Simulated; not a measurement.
## TlAt: single-point calculation

The run: single-point calculation of TlAt (Pm-3m, 2 atoms in the cell). Method and program: DFT PBE, scalar-relativistic, plane waves, PAW, no spin polarisation.

The structure was built on a prototype by a generator; it need not be a known phase. It belongs to a series of runs on one base structure; here: volume 51.855 Å³/atom.

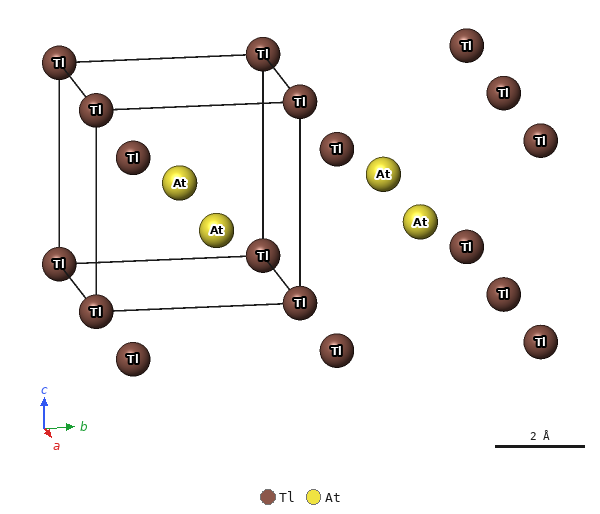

The structure as given in the input (ball-and-stick view of the cell of the calculation, repeated 2 × 2 × 1, seen slightly off an axis).

The input
```yaml
crystal:
  lattice:
    - [4.698304352, 0.0, 0.0]
    - [0.0, 4.698304352, 0.0]
    - [0.0, 0.0, 4.698304352]
  atoms:
    - { symbol: Tl, position: [0.0, 0.0, 0.0] }
    - { symbol: At, position: [0.5, 0.5, 0.5] }
basis:
  ecutwfc: 600
  ecutrho_ratio: 5
kpoints:
  mp_grid: { grid: [4, 4, 4] }
hamiltonian:
  xc: pbe
scf:
  occupations: { method: gaussian, width: 0.05 }
output:
  forces: true
  stress: true
  eigenvalues: true
```

Hardware: 2 threads of Intel Xeon @ 2.50GHz (Skylake/Cascade Lake), 16 GiB of memory available, shared host.

Run as:
```bash
dft run input.yaml --threads 2 --pin off --max-ram 3072MiB --backend cpu --events-out ev --progress --plain --runs-dir out
```

Output
```
Warning: basis.ecutwfc = 600 eV is below the records' recommended 620 eV, and the density's cutoff is lower with it unless basis.ecutrho_ratio is high enough to keep the records' density cutoff: compare with a run at a higher cutoff
Engine: dft, x86_64-unknown-linux-gnu
Pseudopotentials: kind: paw
Pseudopotential: Tl, paw, valence charge 13, recommended cutoff 420 eV (normal), Tl.paw
Pseudopotential: At, paw, valence charge 25, recommended cutoff 620 eV (normal), At.paw
Functional definition: PBE
  parameter kappa = 0.804
  parameter beta = 0.06672455060314922
  exchange = pbe_x(kappa = kappa, mu = beta*pi^2/3)
  correlation = pbe_c(beta = beta)
Crystal: 2 atoms, lattice volume = 103.711 Å³
Basis set: ecut = 600 eV, 3431 PW (Γ), exchange–correlation on 90×90×90 points (8 copies of the dense FFT grid, shifted against one another)
Bands: 23, of which v1, the nominal top of the filled ones, is band 19 counted from 1 (18 counted from 0)
Symmetry: 48 space group operations
Space group: Pm-3m (ITA 221), of the structure as read, at distance tolerance 4.7e-5 Å
k-points: 10 of 64
Non-local potential: Tl, projectors of the file, l = 0: 2, l = 1: 2, l = 2: 2, l = 3: 1
Non-local potential: At, projectors of the file, l = 0: 3, l = 1: 3, l = 2: 3, l = 3: 2
PAW form: soft (Blöchl's): semilocal exchange-correlation on the pseudo side does not see the compensation charge
PAW one-centre angular grid: Tl, 590 points (default); XC on 64 Gauss nodes
PAW one-centre angular grid: At, 590 points (default); XC on 64 Gauss nodes
Initial density: superposition of atomic densities (chi_scale 0.1, normalization cell, long waves kept (reshape's long-wave potential 0.00 eV rms))
Initial wavefunctions: pseudopotential atomic-orbital guess
Functional: x = pbe(κ = 0.804, μ = 0.2195149727645171), c = pbe(β = 0.06672455060314922)
SCF iter   1: F=—  HF=-29199.892383 eV  |F-HF|=—  |Δ(HF+E_count)|=         —  Δρ=2.10e-2  dr2=6.59e-1  ethr=3.10e-3  ⟨swp⟩=5.4  Hψ=1020  notcnv=0
preconditioner: auto → Resta (q_TF=auto, 2.308 Å⁻¹)  ε∞=2.8  [insulator: Δε(μ)=1.050 eV  Ē_g=12.091 eV  σ=0.050 eV  W_gap=1.00  n_scr=18 (ndim 8)  ℏωp=16.3 eV  f_vac=0.036  D(μ)=0.00/eV (n_scr^D=0)  ε∞_Penn≈2.8]
SCF iter   2: F=—  HF=-29199.664120 eV  |F-HF|=—  |Δ(HF+E_count)|=   2.28e-1  Δρ=6.89e-3  dr2=5.48e-2  ethr=1.73e-3  ⟨swp⟩=3.8  Hψ=530  notcnv=0
SCF iter   3: F=—  HF=-29199.655084 eV  |F-HF|=—  |Δ(HF+E_count)|=   9.04e-3  Δρ=2.66e-3  dr2=6.78e-3  ethr=1.44e-4  ⟨swp⟩=3.1  Hψ=401  notcnv=0
SCF iter   4: F=—  HF=-29199.657870 eV  |F-HF|=—  |Δ(HF+E_count)|=   2.79e-3  Δρ=4.01e-4  dr2=2.40e-4  ethr=1.78e-5  ⟨swp⟩=2.7  Hψ=370  notcnv=0
SCF iter   5: F=—  HF=-29199.658096 eV  |F-HF|=—  |Δ(HF+E_count)|=   2.26e-4  Δρ=1.30e-4  dr2=1.71e-5  ethr=6.31e-7  ⟨swp⟩=2.0  Hψ=330  notcnv=0
SCF iter   6: F=—  HF=-29199.658130 eV  |F-HF|=—  |Δ(HF+E_count)|=   3.40e-5  Δρ=3.16e-5  dr2=9.72e-7  ethr=4.50e-8  ⟨swp⟩=2.0  Hψ=330  notcnv=0
SCF iter   7: F=-29199.658132 eV  HF=-29199.658132 eV  |F-HF|=4.62e-8  |Δ(HF+E_count)|=   2.11e-6  Δρ=5.37e-6  dr2=2.99e-8  ethr=2.63e-10  ⟨swp⟩=8.2  Hψ=1239  notcnv=0
SCF 1 converged in 7 iterations: F = -29199.658132 eV  dr2 = 2.99e-8
  greatest PAW one-centre occupation: 1.000 electrons in one spin orbital (limit 2), on the At atom at site 1 (counted from 0), in its partial waves of l = 0
```

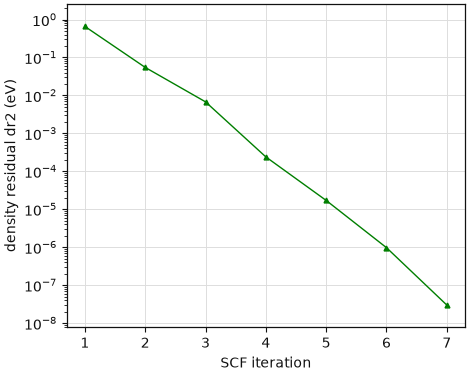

Convergence of the self-consistent field: density residual dr2 against the SCF iteration. The residual falls at every step.

```
SCF converged after 7 iterations
Free energy (F): -29199.658132 eV
Harris-Foulkes:  -29199.658132 eV  (|F-HF|=4.62e-8)
Internal energy: -29199.658132 eV  (E = F + TS)
E sigma→0 (E₀):  -29199.658132 eV
Fermi energy:    4.982316 eV
--- Per-component energies (eV) ---
  E_band       = -1336.707436
  E_kinetic    = 1202.410115
  E_local      = -9986.765156  (includes V_loc(G=0)·N_el)
  E_nonlocal   = 2325.465559
  E_hartree    = 3376.138074
  E_xc         = -488.908353
  E_vxc        = -443.607878  (∫ρ·V_xc dr)
  E_paw        = -21376.926159  (= ΣΔE_a)
  E_vpaw       = -1186.476941  (= ΣTr[D̂ρ^β])
  E_aug_tail   = -0.000051  (compensation charges beyond the density's cutoff)
  E_ewald      = -4251.072161
  E_smearing   = -0.000000  (= −TS)
  E_closure    = 0.000000  (closes the sum)
  Σ components = -29199.658132   (vs F -29199.658132, Δ=0.00e0)
--- Forces (eV/Å), atoms counted from 1 ---
  atom   1  Tl    -0.00000000     0.00000000    -0.00000000
  atom   2  At     0.00000000     0.00000000     0.00000000
  max |Σ_I F_I| component: 2.56e-29 eV/Å
--- Stress (GPa, compression-positive) ---
       -1.945243       0.000000       0.000000
        0.000000      -1.945243       0.000000
        0.000000       0.000000      -1.945243
  P = ⅓ Tr σ = -1.9452 GPa (-19.452 kbar)
--- Band table (eV; the first three rows and the last of 10) ---
  k-point 0: bands = ["-175.4507", "-105.8056", "-105.8056", "-105.8056", "-28.8194", "-28.8194", "-28.8194", "-28.8194", "-28.8194", "-8.8883", "-6.5029", "-6.5029", "-6.4656", "-6.4656", "-6.4656", "-0.6982", "3.7213", "3.7213", "3.7213", "9.1138", "9.1138", "9.1138", "9.9570"]
  k-point 1: bands = ["-175.4507", "-105.8056", "-105.8056", "-105.8056", "-28.8195", "-28.8195", "-28.8194", "-28.8194", "-28.8191", "-8.8509", "-6.5023", "-6.4889", "-6.4707", "-6.4707", "-6.4652", "-0.7715", "3.6157", "3.8959", "3.8959", "7.0159", "8.6600", "8.6600", "10.3036"]
  k-point 2: bands = ["-175.4507", "-105.8056", "-105.8056", "-105.8056", "-28.8196", "-28.8196", "-28.8194", "-28.8194", "-28.8187", "-8.8125", "-6.5016", "-6.4757", "-6.4757", "-6.4750", "-6.4648", "-0.8609", "3.7414", "4.0980", "4.0980", "5.7368", "8.1891", "8.1891", "11.0018"]
  k-point 9: bands = ["-175.4507", "-105.8056", "-105.8056", "-105.8056", "-28.8198", "-28.8198", "-28.8198", "-28.8183", "-28.8183", "-8.6953", "-6.4866", "-6.4866", "-6.4866", "-6.4579", "-6.4579", "0.0199", "3.1314", "3.1314", "3.1314", "6.0863", "6.0863", "6.0863", "14.7548"]
```

Summary

| quantity | value |
| --- | --- |
| outcome | converged |
| space group (tolerance 0.01 Å) | Pm-3m (221) |
| electrons treated | 38 |
| free energy | −29199.6581 eV |
| Fermi energy | 4.982 eV |
| gap on the k-point mesh | 1.51 eV |
| pressure | −1.95 GPa |
| largest force (length of the vector) | under 0.001 eV/Å |
| wall time | 1.6 s (CPU time 2.8 s) |
| peak memory | 0.48 GiB |

Notes

Warnings of the run: the cutoff is below the recommended one. Spin–orbit coupling is left out, which matters for At and Tl.
